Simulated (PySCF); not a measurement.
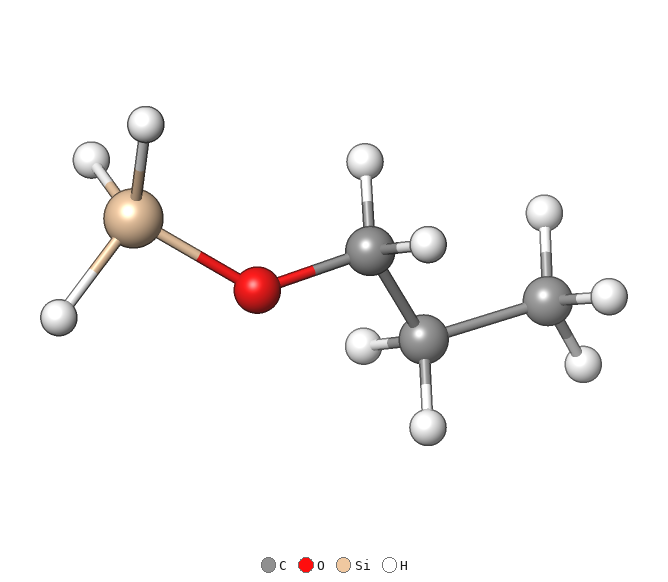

Geometry: an image of a reaction path computed with GFN2-xTB, not a minimum. Method: PBE0/pcSseg-1, gas phase (PySCF 2.14.0).

Computed properties:

The species is C₃H₁₀OSi (`CCCO[SiH3]`).
- dipole moment: 1.11 D
- HOMO energy (Kohn–Sham orbital): −7.93 eV
- LUMO energy (Kohn–Sham orbital): 0.51 eV
- HOMO–LUMO gap: 8.44 eV

Cost: the PBE0/pcSseg-1 NMR shielding run behind this (15 atoms in its input) took 9.2 s on one thread of AMD EPYC 9R14, with a peak memory of 0.72 GiB. The host was shared with other jobs.
